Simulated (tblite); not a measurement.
# Frequency calculation of C₃H₁₁OSi₃

- system: C₃H₁₁OSi₃, multiplicity 2
- method: GFN2-xTB harmonic vibrations, gas phase (tblite 0.8.0)

It belongs to a series of runs on one base structure; here: H removed from sp3 C.

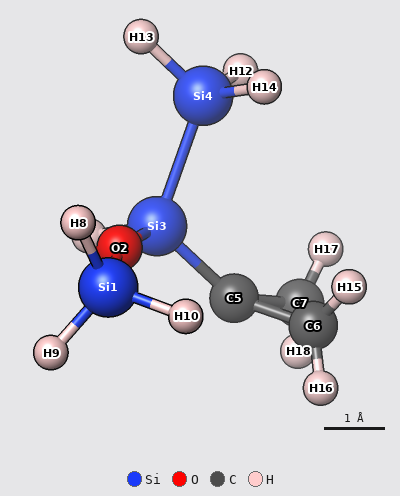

*The structure as given in the input (ball-and-stick view, seen at a tilt; atoms are numbered from 1 in the order of the input).*

Bond lengths as drawn: C–C 1.47 to 1.50 Å, C–H 1.08 Å, C–Si 1.83 Å, H–Si 1.46 to 1.47 Å, O–Si 1.61 to 1.63 Å and Si–Si 2.33 Å.

## The input
```
{"job": {"kind": "ir", "xc": "GFN2-xTB", "basis": "xTB"}, "charge": 0, "multiplicity": 2}
Si    -1.803212     2.314455     0.783759
O     -1.198634     0.839931     1.024924
Si    -0.218177    -0.461280     0.933494
Si    -1.429518    -2.020711    -0.297167
C      1.390446    -0.007534     0.191166
C      1.934363     0.496566    -1.084068
C      2.541030    -0.703548    -0.411610
H     -3.249466     2.114597     0.699761
H     -1.418416     3.135594     1.929029
H     -1.256750     2.844343    -0.464974
H      0.005934    -0.823804     2.339882
H     -0.612680    -3.228152    -0.474229
H     -2.687511    -2.451113     0.324239
H     -1.775712    -1.553948    -1.645874
H      1.365459     0.362995    -1.996837
H      2.493935     1.423712    -1.071665
H      2.398463    -1.686558    -0.845771
H      3.511687    -0.589228     0.054284
```

The first line tells a small driver script what to run in tblite; the rest is the geometry in Å.

Run as:
```bash
OMP_NUM_THREADS=1 python <driver script> task.json out
```

## Output
```
mode    cm-1     km/mol
  1     -28.5      0.43
  2     -11.4      1.04
  3      34.4      0.31
  4      37.5      0.03
  5      55.5      0.21
  6      66.6      1.61
  7     131.2      3.51
  8     144.0      1.31
  9     213.7     22.25
 10     285.7     22.45
 11     399.3     19.75
 12     425.4     14.38
 13     445.8     12.01
 14     546.9      3.04
 15     586.2     38.80
 16     600.2     59.29
 17     612.2     42.67
 18     614.9    109.20
 19     700.4    324.35
 20     758.7    150.58
 21     772.8    403.73
 22     775.5    142.13
 23     785.0    356.97
 24     798.2    207.97
 25     811.9    156.55
 26     826.1    345.56
 27     843.2      0.47
 28     973.9     17.57
 29     985.0      3.46
 30    1035.4      5.84
 31    1050.2      0.01
 32    1067.8     10.64
 33    1092.4    694.86
 34    1122.7      0.41
 35    1401.8     16.55
 36    1427.1      0.55
 37    1486.2      9.16
 38    2162.2    212.23
 39    2213.7    403.24
 40    2215.6    331.49
 41    2218.9    123.51
 42    2249.1    433.21
 43    2257.2    390.86
 44    2277.7    128.74
 45    3011.8      8.03
 46    3022.2     35.00
 47    3039.5     35.96
 48    3042.4     44.34
```

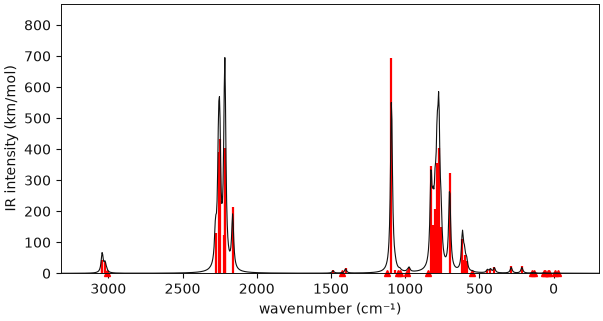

*Harmonic infrared spectrum, unscaled: sticks (degenerate modes added up, dark ones marked on the axis) with a Lorentzian envelope of 16 cm⁻¹ full width, scaled to the tallest stick; imaginary modes are drawn at negative wavenumbers.*

48 modes from 28i to 3042 cm⁻¹, 2 imaginary beyond 8i (28i, 11i cm⁻¹): not a minimum. The strongest line is at 1092 cm⁻¹ (695 km/mol).

## Summary

```json
{"quantity": "outcome", "value": "converged"}
{"quantity": "total energy", "value": "−579.1027 eV"}
{"quantity": "zero-point energy", "value": "73.8010 kcal/mol"}
{"quantity": "hardware", "value": "1 CPU thread, shared host"}
{"quantity": "wall time", "value": "0.84 s"}
{"quantity": "peak memory", "value": "0.18 GiB"}
```

Hardware: one thread of Arm Neoverse V1. The machine was shared with other jobs.
